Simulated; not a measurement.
# C2H4AlCl (SMILES C=[CH][AlH][Cl]): B2PLYP/def2-SVP

Aim: the electronic atomisation energy of C2H4AlCl at B2PLYP/def2-SVP, from 5 runs. 

Program for the calculation: unnamed code.

55 further runs of the same task are left out: 55 set aside as unsound or not needed. Runs told in other sessions of the task aren't counted.

### Step 1. The system as given

C2H4AlCl has 8 atoms, charge 0, and is taken as a singlet. SMILES: `C=[CH][AlH][Cl]`. The coordinates come from a PBE0-D4/def2-TZVP relaxation. This is one conformer, not always the lowest.

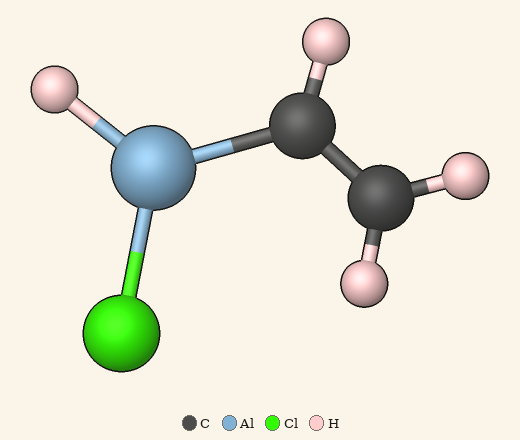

The structure, seen from a chosen angle (carbon dark grey, aluminium light blue, chlorine green, hydrogen pink).

### Step 2. A single-point energy at B2PLYP/def2-SVP

File molecule.yaml:

```yaml
crystal:
  periodic: [false, false, false]
  atoms:
    - {symbol: C, position_ang: [-0.360500, 1.303800, -0.310600]}
    - {symbol: C, position_ang: [0.455600, 0.478900, 0.350300]}
    - {symbol: Al, position_ang: [0.279600, -1.437300, 0.212700]}
    - {symbol: Cl, position_ang: [-1.264200, -2.156100, -1.022900]}
    - {symbol: H, position_ang: [-1.156200, 0.930300, -0.951000]}
    - {symbol: H, position_ang: [-0.276800, 2.387000, -0.246600]}
    - {symbol: H, position_ang: [1.226800, 0.936000, 0.970800]}
    - {symbol: H, position_ang: [1.187800, -2.499800, 0.941600]}
basis:
  gaussian:
    orbitals: def2-SVP
hamiltonian:
  xc: {name: B2PLYP}
correlation:
  frozen_orbitals: {Al: 5, C: 1, Cl: 5, H: 0}
accuracy: high
output: {orbitals: {seedname: orbitals}}
```

Launch:

```sh
$ dft run molecule.yaml --threads 1 --pin off --max-ram 3480MiB --events-out events.jsonl --progress --plain --runs-dir runs
```

Log:

```text
Warning: RAYON_NUM_THREADS=1 ignored (pool sized by the plan → 1); use --threads N
Functional definition: B2PLYP
  name "B2PLYP"
  parameter a = 0.53
  parameter c = 0.27
  exchange = (1 - a)*b88_x + a*exact_x
  correlation = (1 - c)*lyp_c + c*(mp2_os + mp2_ss)
1846 factors; integrals over basis functions are off by at most 6.7e-9 eV
mean field evaluation 1: about -21235.1140 eV, gradient 3.3e1 eV
mean field evaluation 2: about -21235.4550 eV, gradient 3.3e1 eV
mean field evaluation 4: about -21238.3911 eV, gradient 1.6e0 eV
mean field evaluation 8: about -21238.4096 eV, gradient 1.7e-1 eV
mean field evaluation 16: about -21238.4097 eV, gradient 4.3e-5 eV
mean field -21238.40967222 eV, -780.4971595429 hartree, gradient 7.6e-8 eV, S^2 0.000000; 0 other end points of the search recorded, 0 dependent functions left out
12 core orbitals not correlated: weight in the atoms' cores, before any rotation towards them, 1.000 or more for the frozen orbitals, at most 0.000 for the correlated occupied ones
reference -21238.40969811 eV, -780.4971604945 hartree; 11, 11 occupied and 61, 61 virtual orbitals, 1846 factors
second order -15.26982945 eV of doubles, -0.00000000 eV of singles
Total energy: -21242.53255206 eV, -780.6486725827 hartree
```

It took 18 s on 1 thread of Arm Neoverse N1, shared host; peak memory 0.27 GiB.

### Step 3. The Al atom at the same level

File input.yaml:

```yaml
crystal:
  periodic: [false, false, false]
  atoms:
    - symbol: Al
      position_ang: [0.000000, 0.000000, 0.000000]
basis:
  gaussian:
    orbitals: def2-SVP
magnetization:
  spin_polarized: true
  initial_magnetization: 1
hamiltonian:
  xc: {name: B2PLYP}
correlation:
  frozen_orbitals: {Al: 5}
accuracy: high
```

Run the same way, it converges to -242.16125 Eh (log not shown).

### Step 4. The C atom

File run.yaml:

```yaml
crystal:
  periodic: [false, false, false]
  atoms:
    - {symbol: C, position_ang: [0.000000, 0.000000, 0.000000]}
basis:
  gaussian:
    orbitals: def2-SVP
magnetization:
  spin_polarized: true
  initial_magnetization: 2
hamiltonian:
  xc: {name: B2PLYP}
correlation:
  frozen_orbitals: {C: 1}
accuracy: high
```

Run the same way, it converges to -37.77593 Eh (log not shown).

### Step 5. The Cl atom, same level

File job.yaml:

```yaml
crystal:
  periodic: [false, false, false]
  atoms:
    - {symbol: Cl, position_ang: [0.000000, 0.000000, 0.000000]}
basis:
  gaussian:
    orbitals: def2-SVP
hamiltonian:
  xc: {name: B2PLYP}
magnetization:
  spin_polarized: true
  initial_magnetization: 1
accuracy: high
correlation:
  frozen_orbitals: {Cl: 5}
```

Run the same way, it converges to -459.84682 Eh (log not shown).

### Step 6. The H atom

File in.yaml:

```yaml
crystal:
  periodic: [false, false, false]
  atoms:
    - symbol: H
      position_ang: [0.000000, 0.000000, 0.000000]
basis:
  gaussian: {orbitals: def2-SVP}
hamiltonian: {xc: {name: B2PLYP}}
accuracy: high
magnetization: {spin_polarized: true, initial_magnetization: 1}
correlation: {frozen_orbitals: {H: 0}}
```

Run the same way, it converges to -0.49793 Eh (log not shown).

### Step 7. Outcome

At B2PLYP/def2-SVP, 12 core orbitals frozen:

| quantity | value |
| --- | --- |
| molecule: total energy | -780.64867 Eh |
| molecule: HOMO energy (SCF part's orbitals) | -9.05 eV |
| molecule: LUMO energy (SCF part's orbitals) | -0.39 eV |
| molecule: HOMO–LUMO gap (SCF part's orbitals) | 8.66 eV |
| Al atom: total energy | -242.16125 Eh |
| Al atom: ⟨S²⟩ | 0.754 |
| C atom: total energy | -37.77593 Eh |
| C atom: ⟨S²⟩ | 2.004 |
| Cl atom: total energy | -459.84682 Eh |
| Cl atom: ⟨S²⟩ | 0.753 |
| H atom: total energy | -0.49793 Eh |
| H atom: ⟨S²⟩ | 0.750 |
| electronic atomisation energy | 29.852 eV |

**Reading.** Taking the molecule apart into free atoms costs 29.85 eV (2880 kJ/mol), before zero-point energy and without spin-orbit coupling.
